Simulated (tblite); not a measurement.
Geometry relaxation, with input and output: C$_{3}$H$_{15}$NOSi$_{3}$ (part 1 of 2)

- system: C$_{3}$H$_{15}$NOSi$_{3}$
- method: GFN2-xTB geometry optimisation, gas phase (tblite 0.8.0)

It belongs to a series of runs on one base structure; here: H on Si replaced by OH.

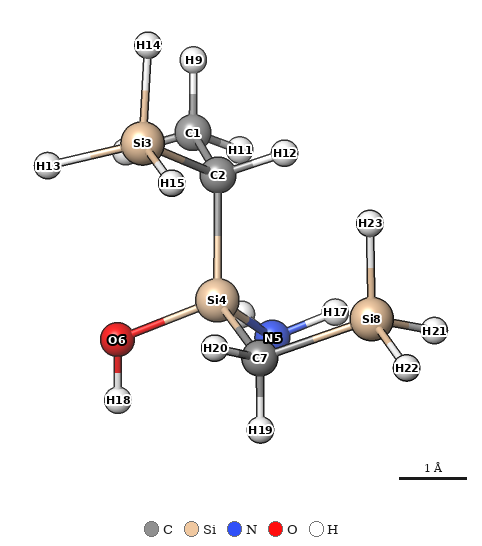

The structure as given in the input (ball-and-stick view, seen at a tilt; atoms are numbered from 1 in the order of the input).

**Summary**

```csv
quantity,value
outcome,converged
total energy,−715.4856 eV
hardware,"1 CPU thread, shared host"
wall time,0.74 s
peak memory,0.18 GiB
```

**Input file**
```
{"job": {"kind": "relax", "xc": "GFN2-xTB", "basis": "xTB"}, "charge": 0, "multiplicity": 1}
C     -2.322700    -0.393400    -0.899600
C     -1.071000     0.353500    -0.446700
Si    -1.408100     1.714600     0.811900
Si     0.237900    -0.735200     0.368300
N      0.484400    -2.126900    -0.581700
O     -0.379600    -1.517900     1.709800
C      1.873100     0.036500     0.766800
Si     2.598100     0.831700    -0.721100
H     -3.047800     0.301100    -1.343500
H     -2.840300    -0.905500    -0.066900
H     -2.096900    -1.145000    -1.661000
H     -0.627600     0.812400    -1.322700
H     -2.096000     1.209600     2.038200
H     -2.319700     2.709200     0.173800
H     -0.173700     2.446300     1.178700
H     -0.393400    -2.637600    -0.655500
H      0.738100    -1.863600    -1.538500
H      0.109300    -2.324300     1.968700
H      2.558800    -0.726600     1.158800
H      1.767400     0.772900     1.578100
H      2.745900    -0.128600    -1.842100
H      3.925400     1.397700    -0.409300
H      1.733700     1.946200    -1.185300
```

The first line tells a small driver script what to run in tblite; the rest is the geometry in Å.

Launch command:
```bash
OMP_NUM_THREADS=1 python <driver script> task.json out
```

**Log**
```
step      E/eV     max force
  0    -715.01521    2.063
  1    -715.17004    0.865
  2    -715.21701    0.632
  3    -715.25321    0.472
  4    -715.28443    0.441
  5    -715.31229    0.384
  6    -715.33841    0.548
  7    -715.35988    0.532
  8    -715.37692    0.328
  9    -715.39041    0.244
 10    -715.40211    0.217
 11    -715.41215    0.279
 12    -715.42018    0.233
 13    -715.42774    0.185
 14    -715.43600    0.212
 15    -715.44386    0.208
 16    -715.44983    0.174
 17    -715.45376    0.109
 18    -715.45675    0.131
 19    -715.45958    0.139
 20    -715.46200    0.103
 21    -715.46371    0.101
 22    -715.46532    0.090
 23    -715.46750    0.113
 24    -715.47029    0.131
 25    -715.47266    0.097
 26    -715.47389    0.063
 27    -715.47446    0.061
 28    -715.47503    0.065
 29    -715.47580    0.067
 30    -715.47656    0.055
 31    -715.47714    0.060
 32    -715.47772    0.055
 33    -715.47849    0.066
 34    -715.47950    0.083
 35    -715.48049    0.075
 36    -715.48122    0.052
 37    -715.48171    0.052
 38    -715.48212    0.055
 39    -715.48256    0.042
 40    -715.48301    0.048
 41    -715.48340    0.047
 42    -715.48366    0.032
 43    -715.48380    0.019
 44    -715.48387    0.018
 45    -715.48394    0.021
 46    -715.48403    0.026
 47    -715.48418    0.028
 48    -715.48435    0.037
 49    -715.48450    0.033
 50    -715.48459    0.019
 51    -715.48467    0.019
 52    -715.48475    0.021
 53    -715.48484    0.029
 54    -715.48493    0.029
 55    -715.48502    0.025
 56    -715.48512    0.029
 57    -715.48523    0.024
 58    -715.48533    0.024
 59    -715.48540    0.017
 60    -715.48544    0.014
 61    -715.48548    0.013
 62    -715.48553    0.014
 63    -715.48556    0.012
 64    -715.48559    0.009
```

**Trajectory as extended XYZ (Å, eV, eV/Å), 21 of the 65 frames kept, from step=0 to step=64**
```
23
Properties=species:S:1:pos:R:3:forces:R:3 step=0 energy=-715.01521
C    -2.3227   -0.3934   -0.8996   -0.5250  -0.1050   0.1700
C    -1.0710    0.3535   -0.4467   -0.1810   0.1110   0.4500
Si   -1.4081    1.7146    0.8119   -0.7490   0.7550   0.4440
Si    0.2379   -0.7352    0.3683   -1.0780  -0.7780   1.3860
N     0.4844   -2.1269   -0.5817    0.0970  -0.6910  -1.9410
O    -0.3796   -1.5179    1.7098    0.4690  -0.1190   0.1710
C     1.8731    0.0365    0.7668    0.4720   0.0290   1.3190
Si    2.5981    0.8317   -0.7211    0.6840   0.8240  -1.2590
H    -3.0478    0.3011   -1.3435    0.1750  -0.0980   0.1130
H    -2.8403   -0.9055   -0.0669    0.4160   0.2770  -0.3120
H    -2.0969   -1.1450   -1.6610    0.0710   0.0490   0.1070
H    -0.6276    0.8124   -1.3227    0.1550   0.1060  -0.2320
H    -2.0960    1.2096    2.0382    0.3140   0.1200  -0.4530
H    -2.3197    2.7092    0.1738    0.1810  -0.2130   0.1530
H    -0.1737    2.4463    1.1787   -0.1990  -0.1900  -0.0710
H    -0.3934   -2.6376   -0.6555    0.3880  -0.1540  -0.0290
H     0.7381   -1.8636   -1.5385    0.1030  -0.5370   0.3920
H     0.1093   -2.3243    1.9687   -0.5710   0.8500  -0.2440
H     2.5588   -0.7266    1.1588   -0.2130   0.1240  -0.1330
H     1.7674    0.7729    1.5781   -0.0220  -0.2250  -0.2800
H     2.7459   -0.1286   -1.8421   -0.0250   0.1650   0.2230
H     3.9254    1.3977   -0.4093   -0.1240  -0.0860  -0.0430
H     1.7337    1.9462   -1.1853    0.1630  -0.2130   0.0700
23
Properties=species:S:1:pos:R:3:forces:R:3 step=3 energy=-715.25321
C    -2.3324   -0.3915   -0.8968    0.1590   0.1360   0.0690
C    -1.0809    0.3632   -0.4233    0.0700   0.0280   0.1460
Si   -1.4397    1.7494    0.8274    0.0560  -0.0140  -0.1280
Si    0.2127   -0.7766    0.4059    0.1360   0.0960  -0.2780
N     0.4867   -2.1449   -0.6278   -0.0580  -0.0060  -0.0820
O    -0.3823   -1.5095    1.7341   -0.2700   0.1190   0.3690
C     1.8824    0.0392    0.7849   -0.0870  -0.0140  -0.2540
Si    2.6189    0.8578   -0.7566   -0.0630  -0.0900   0.2480
H    -3.0442    0.2999   -1.3398   -0.0710   0.0690  -0.0180
H    -2.8244   -0.8968   -0.0725    0.0140  -0.0150   0.1170
H    -2.0926   -1.1412   -1.6533    0.0870   0.0430   0.0530
H    -0.6228    0.8114   -1.3213   -0.0170  -0.1070   0.3170
H    -2.0822    1.2145    2.0195   -0.0350  -0.0280   0.0910
H    -2.3177    2.7060    0.1788   -0.2460   0.2600  -0.0920
H    -0.1866    2.4356    1.1751   -0.0840  -0.0320  -0.0030
H    -0.3817   -2.6601   -0.6668    0.1490  -0.3250  -0.2640
H     0.7536   -1.8865   -1.5600    0.1290  -0.2290  -0.2570
H     0.0910   -2.3037    1.9663   -0.0910  -0.0900   0.1720
H     2.5578   -0.7287    1.1586    0.0200   0.0440  -0.0120
H     1.7663    0.7734    1.5788    0.0040  -0.0190  -0.0200
H     2.7461   -0.1223   -1.8349    0.0420  -0.0110  -0.0590
H     3.9279    1.3973   -0.4119    0.1840   0.0740  -0.0300
H     1.7395    1.9410   -1.1852   -0.0270   0.1110  -0.0830
23
Properties=species:S:1:pos:R:3:forces:R:3 step=6 energy=-715.33841
C    -2.3231   -0.3740   -0.8844   -0.0840  -0.0650   0.0980
C    -1.0810    0.3703   -0.3852    0.0230  -0.1600  -0.0320
Si   -1.4642    1.7768    0.8226   -0.0680  -0.0840  -0.0560
Si    0.2061   -0.8068    0.4068   -0.0560   0.0640  -0.0410
N     0.4814   -2.1547   -0.6701   -0.0840   0.0350   0.0000
O    -0.4091   -1.4837    1.7858    0.2850   0.0110  -0.4680
C     1.8763    0.0368    0.7674   -0.0700  -0.1130   0.1080
Si    2.6285    0.8683   -0.7533   -0.0110  -0.0150   0.0380
H    -3.0473    0.3072   -1.3363    0.0870   0.0030   0.0860
H    -2.8097   -0.8904   -0.0610   -0.0620   0.0200   0.0560
H    -2.0754   -1.1280   -1.6368    0.0890   0.1100   0.0630
H    -0.6168    0.7991   -1.2775    0.1550   0.0830   0.0670
H    -2.0772    1.2154    2.0177   -0.1160   0.0310   0.1090
H    -2.3504    2.7391    0.1711   -0.1050   0.0940  -0.0050
H    -0.2055    2.4260    1.1727    0.0720   0.1460   0.0310
H    -0.3514   -2.7282   -0.7167    0.1900  -0.1460  -0.1800
H     0.7839   -1.9383   -1.6118   -0.0300  -0.0980   0.2410
H     0.0572   -2.2946    1.9917   -0.2230   0.0610   0.2290
H     2.5595   -0.7232    1.1550   -0.0280   0.0800  -0.0970
H     1.7645    0.7692    1.5734   -0.0650  -0.1340  -0.1880
H     2.7528   -0.1168   -1.8361    0.0500   0.0590   0.0060
H     3.9534    1.4065   -0.4194   -0.0280  -0.0010  -0.0470
H     1.7428    1.9512   -1.1964    0.0770   0.0190  -0.0200
23
Properties=species:S:1:pos:R:3:forces:R:3 step=10 energy=-715.40211
C    -2.3235   -0.3699   -0.8604    0.0710   0.0370  -0.0020
C    -1.0810    0.3655   -0.3615    0.0260   0.1730   0.0080
Si   -1.4913    1.7904    0.8192    0.0500   0.0470   0.1080
Si    0.2042   -0.8238    0.3826    0.0750  -0.0340  -0.1340
N     0.4655   -2.1636   -0.6940    0.0970  -0.1690  -0.0150
O    -0.3970   -1.4651    1.7571   -0.1870  -0.0700   0.0840
C     1.8637    0.0198    0.7506    0.1130   0.0450  -0.1320
Si    2.6330    0.8738   -0.7477    0.0120   0.0050  -0.0640
H    -3.0358    0.3162   -1.3160   -0.0230   0.0340   0.0450
H    -2.8138   -0.8847   -0.0386   -0.0330  -0.0100   0.0010
H    -2.0485   -1.1048   -1.6149   -0.0400  -0.0830  -0.0050
H    -0.5854    0.8041   -1.2337   -0.0400   0.0460  -0.0480
H    -2.0954    1.2284    2.0297   -0.0760   0.1100  -0.0310
H    -2.3872    2.7712    0.1703    0.0870  -0.1500   0.0970
H    -0.2198    2.4439    1.1730   -0.1390   0.0690  -0.0250
H    -0.3000   -2.8120   -0.7819   -0.0580  -0.0840   0.0890
H     0.8130   -1.9865   -1.6197    0.1610   0.1170  -0.0270
H    -0.0063   -2.2818    2.0562   -0.0350  -0.0040   0.0810
H     2.5621   -0.7175    1.1381    0.0280  -0.1100  -0.0230
H     1.7437    0.7506    1.5467   -0.1300   0.0090   0.0190
H     2.7685   -0.1004   -1.8356    0.0450   0.0060  -0.0450
H     3.9636    1.4119   -0.4330   -0.0530  -0.0130   0.0130
H     1.7630    1.9615   -1.2072    0.0490   0.0290   0.0040
23
Properties=species:S:1:pos:R:3:forces:R:3 step=13 energy=-715.42774
C    -2.3180   -0.3653   -0.8487    0.0290   0.0660  -0.0020
C    -1.0766    0.3806   -0.3523    0.1130  -0.1460   0.0020
Si   -1.4977    1.7996    0.8340    0.0830  -0.1400  -0.0360
Si    0.2102   -0.8401    0.3597   -0.0190  -0.0760   0.1000
N     0.4717   -2.1911   -0.7056    0.1060  -0.0040   0.0010
O    -0.4097   -1.4675    1.7389   -0.1500  -0.0010   0.0130
C     1.8711    0.0140    0.7314   -0.0840  -0.0830   0.0240
Si    2.6378    0.8781   -0.7585   -0.0080  -0.0410   0.0180
H    -3.0309    0.3240   -1.2982   -0.0310   0.0100  -0.0170
H    -2.8197   -0.8816   -0.0300    0.0980   0.0490  -0.0430
H    -2.0424   -1.1036   -1.6037   -0.0640   0.0100   0.0520
H    -0.5753    0.8177   -1.2247   -0.1400   0.0520  -0.0080
H    -2.1179    1.2519    2.0329   -0.0980   0.0290   0.0980
H    -2.3914    2.7629    0.1846   -0.0580   0.0080  -0.0180
H    -0.2427    2.4678    1.1713    0.0450   0.1360   0.0550
H    -0.2805   -2.8583   -0.7983    0.0530   0.0610   0.0290
H     0.8472   -1.9914   -1.6179    0.0420  -0.0330   0.0130
H    -0.0437   -2.2723    2.0985    0.0040   0.0640  -0.0350
H     2.5661   -0.7291    1.1246   -0.0250   0.0410  -0.0450
H     1.7146    0.7395    1.5323    0.0030  -0.0860  -0.0820
H     2.7832   -0.0914   -1.8427    0.0390  -0.0520  -0.1270
H     3.9592    1.4122   -0.4370    0.0960   0.0440   0.0450
H     1.7806    1.9705   -1.2114   -0.0350   0.0930  -0.0380
23
Properties=species:S:1:pos:R:3:forces:R:3 step=16 energy=-715.44983
C    -2.3092   -0.3529   -0.8409   -0.0800  -0.0570  -0.0100
C    -1.0588    0.3765   -0.3455   -0.0830  -0.0630  -0.0230
Si   -1.4910    1.7899    0.8458   -0.0460   0.0220   0.0360
Si    0.2130   -0.8668    0.3526   -0.0920  -0.0380   0.0580
N     0.4955   -2.2167   -0.7112    0.0370   0.0810   0.0970
O    -0.4476   -1.4721    1.7272   -0.0210  -0.0090  -0.0930
C     1.8668   -0.0019    0.7133   -0.0720  -0.0590  -0.0330
Si    2.6413    0.8767   -0.7690    0.0150   0.0200  -0.0640
H    -3.0305    0.3331   -1.2854    0.0640   0.0240  -0.0140
H    -2.8105   -0.8720   -0.0273    0.0490   0.0330   0.0890
H    -2.0485   -1.1030   -1.5885   -0.0140   0.0470  -0.0370
H    -0.5880    0.8373   -1.2211    0.0120  -0.0070   0.0080
H    -2.1510    1.2785    2.0475    0.0280   0.0090   0.0030
H    -2.3989    2.7499    0.1965    0.0010  -0.0630  -0.0250
H    -0.2586    2.5087    1.1780    0.0180   0.0330   0.0590
H    -0.2569   -2.8857   -0.8049    0.1320   0.0980  -0.0580
H     0.8843   -1.9981   -1.6151   -0.0370  -0.1260   0.0460
H    -0.0732   -2.2541    2.1280   -0.0100   0.0860  -0.0490
H     2.5675   -0.7366    1.1074    0.0150   0.0210  -0.0050
H     1.6891    0.7193    1.5108    0.0650  -0.0270  -0.0220
H     2.8017   -0.0897   -1.8670    0.0080   0.0690   0.0080
H     3.9660    1.4172   -0.4331   -0.0370  -0.0300   0.0180
H     1.7926    1.9896   -1.2192    0.0470  -0.0650   0.0110
23
Properties=species:S:1:pos:R:3:forces:R:3 step=19 energy=-715.45958
C    -2.3125   -0.3523   -0.8367    0.0080   0.0110   0.0140
C    -1.0600    0.3710   -0.3429   -0.0390   0.1110   0.0280
Si   -1.4917    1.7880    0.8536    0.0190   0.0340   0.0060
Si    0.2052   -0.8772    0.3512    0.0050   0.1220  -0.0660
N     0.5113   -2.2208   -0.7049    0.0480  -0.0340   0.0010
O    -0.4706   -1.4745    1.7132   -0.1040  -0.0070   0.0220
C     1.8587   -0.0146    0.6995    0.0660   0.0470  -0.0270
Si    2.6435    0.8759   -0.7767   -0.0110  -0.0410   0.0440
H    -3.0241    0.3411   -1.2809   -0.0210   0.0190  -0.0050
H    -2.8024   -0.8645   -0.0138   -0.0330  -0.0080   0.0430
H    -2.0522   -1.0977   -1.5867   -0.0310  -0.0190  -0.0450
H    -0.5914    0.8435   -1.2149    0.0150  -0.0520   0.0230
H    -2.1628    1.2912    2.0559    0.0530  -0.0110   0.0010
H    -2.4046    2.7383    0.1977   -0.0010  -0.0520  -0.0370
H    -0.2662    2.5298    1.1882   -0.0630  -0.0550   0.0290
H    -0.2312   -2.8925   -0.8167   -0.0290  -0.0340   0.0240
H     0.9002   -2.0170   -1.6097    0.0830  -0.0030  -0.0130
H    -0.0891   -2.2371    2.1392    0.0240   0.0030  -0.0030
H     2.5694   -0.7374    1.0976   -0.0080  -0.0310  -0.0280
H     1.6850    0.7064    1.4970    0.0410   0.0220  -0.0010
H     2.8119   -0.0805   -1.8782    0.0110   0.0330  -0.0270
H     3.9655    1.4160   -0.4293   -0.0330  -0.0360   0.0260
H     1.8033    1.9919   -1.2226   -0.0010  -0.0190  -0.0080
23
Properties=species:S:1:pos:R:3:forces:R:3 step=22 energy=-715.46532
C    -2.3158   -0.3512   -0.8339   -0.0080   0.0380   0.0110
C    -1.0656    0.3775   -0.3405    0.0400  -0.0460  -0.0080
Si   -1.4908    1.7897    0.8601   -0.0390  -0.0160  -0.0240
Si    0.1995   -0.8722    0.3471    0.0250  -0.0410   0.0100
N     0.5270   -2.2251   -0.6980   -0.0360   0.0210  -0.0230
O    -0.4956   -1.4776    1.7026    0.0260   0.0200  -0.0730
C     1.8601   -0.0177    0.6914   -0.0210  -0.0110   0.0550
Si    2.6441    0.8715   -0.7796   -0.0010   0.0020  -0.0130
H    -3.0230    0.3471   -1.2790   -0.0530  -0.0180   0.0280
H    -2.8006   -0.8599   -0.0029   -0.0290   0.0120  -0.0620
H    -2.0608   -1.0962   -1.5905   -0.0260   0.0330   0.0630
H    -0.5931    0.8421   -1.2125    0.0090   0.0120  -0.0150
H    -2.1620    1.2968    2.0611    0.0350  -0.0330   0.0350
H    -2.4066    2.7222    0.1927   -0.0480   0.0230  -0.0560
H    -0.2759    2.5363    1.1998    0.0180  -0.0190   0.0360
H    -0.2194   -2.8935   -0.8165    0.0030  -0.0110   0.0430
H     0.9191   -2.0271   -1.6044    0.0770   0.0110   0.0460
H    -0.0931   -2.2239    2.1405   -0.0090   0.0380  -0.0180
H     2.5694   -0.7426    1.0882   -0.0160  -0.0410  -0.0290
H     1.6901    0.7026    1.4897    0.0440   0.0410   0.0170
H     2.8189   -0.0710   -1.8893    0.0100  -0.0040  -0.0430
H     3.9604    1.4098   -0.4220    0.0270  -0.0140   0.0350
H     1.8090    1.9895   -1.2249   -0.0270   0.0060  -0.0140
23
Properties=species:S:1:pos:R:3:forces:R:3 step=26 energy=-715.47389
C    -2.3232   -0.3399   -0.8262   -0.0290  -0.0040  -0.0120
C    -1.0663    0.3807   -0.3383   -0.0090  -0.0060  -0.0370
Si   -1.5003    1.7910    0.8627   -0.0040  -0.0120  -0.0100
Si    0.1985   -0.8700    0.3381   -0.0050  -0.0040   0.0150
N     0.5404   -2.2262   -0.6940   -0.0030   0.0230   0.0110
O    -0.5265   -1.4783    1.6730    0.0260   0.0210   0.0080
C     1.8599   -0.0226    0.6882    0.0130   0.0050  -0.0330
Si    2.6448    0.8650   -0.7856    0.0180   0.0260  -0.0330
H    -3.0362    0.3543   -1.2679   -0.0220   0.0340   0.0250
H    -2.8085   -0.8508    0.0017   -0.0190   0.0090   0.0080
H    -2.0781   -1.0861   -1.5819    0.0150  -0.0080  -0.0010
H    -0.5912    0.8421   -1.2101   -0.0260   0.0450  -0.0360
H    -2.1496    1.2952    2.0770    0.0020  -0.0160  -0.0210
H    -2.4233    2.7044    0.1704    0.0050  -0.0050   0.0250
H    -0.2897    2.5376    1.2258   -0.0110  -0.0060  -0.0160
H    -0.1989   -2.9029   -0.8094    0.0340   0.0100  -0.0270
H     0.9703   -2.0431   -1.5859    0.0150  -0.0290   0.0340
H    -0.1043   -2.1937    2.1404   -0.0050  -0.0170   0.0290
H     2.5647   -0.7614    1.0672   -0.0140   0.0030   0.0230
H     1.7107    0.7063    1.4840    0.0240  -0.0470   0.0180
H     2.8319   -0.0557   -1.9152   -0.0050   0.0010   0.0210
H     3.9588    1.3953   -0.4025    0.0060  -0.0120   0.0030
H     1.8112    1.9858   -1.2321   -0.0050  -0.0120   0.0060
23
Properties=species:S:1:pos:R:3:forces:R:3 step=29 energy=-715.47580
C    -2.3278   -0.3371   -0.8245    0.0120   0.0120   0.0020
C    -1.0668    0.3809   -0.3414   -0.0140   0.0410   0.0000
Si   -1.5033    1.7894    0.8628    0.0230  -0.0140  -0.0070
Si    0.1979   -0.8716    0.3355   -0.0040   0.0630  -0.0220
N     0.5438   -2.2264   -0.6925    0.0290  -0.0210   0.0050
O    -0.5303   -1.4771    1.6676   -0.0130   0.0270   0.0450
C     1.8610   -0.0251    0.6808    0.0170   0.0010   0.0070
Si    2.6478    0.8671   -0.7911   -0.0020  -0.0190   0.0490
H    -3.0411    0.3614   -1.2601   -0.0050  -0.0010  -0.0020
H    -2.8122   -0.8466    0.0050    0.0000   0.0070   0.0010
H    -2.0794   -1.0838   -1.5784   -0.0340   0.0000  -0.0190
H    -0.5944    0.8499   -1.2124   -0.0450  -0.0080  -0.0080
H    -2.1505    1.2952    2.0786   -0.0030  -0.0240  -0.0200
H    -2.4281    2.7003    0.1708   -0.0020   0.0010   0.0210
H    -0.2961    2.5410    1.2289   -0.0130  -0.0130  -0.0230
H    -0.1860   -2.9098   -0.8154   -0.0250  -0.0190  -0.0060
H     0.9879   -2.0526   -1.5778    0.0490   0.0060  -0.0080
H    -0.1139   -2.1862    2.1490    0.0130  -0.0240   0.0190
H     2.5624   -0.7654    1.0636    0.0030  -0.0070  -0.0150
H     1.7150    0.6981    1.4823    0.0100  -0.0120  -0.0010
H     2.8362   -0.0518   -1.9195    0.0010  -0.0180  -0.0090
H     3.9604    1.3914   -0.3986    0.0200   0.0030  -0.0030
H     1.8128    1.9857   -1.2339   -0.0160   0.0170  -0.0050
```

Hardware used: one thread of Arm Neoverse V1. The machine was shared with other jobs.
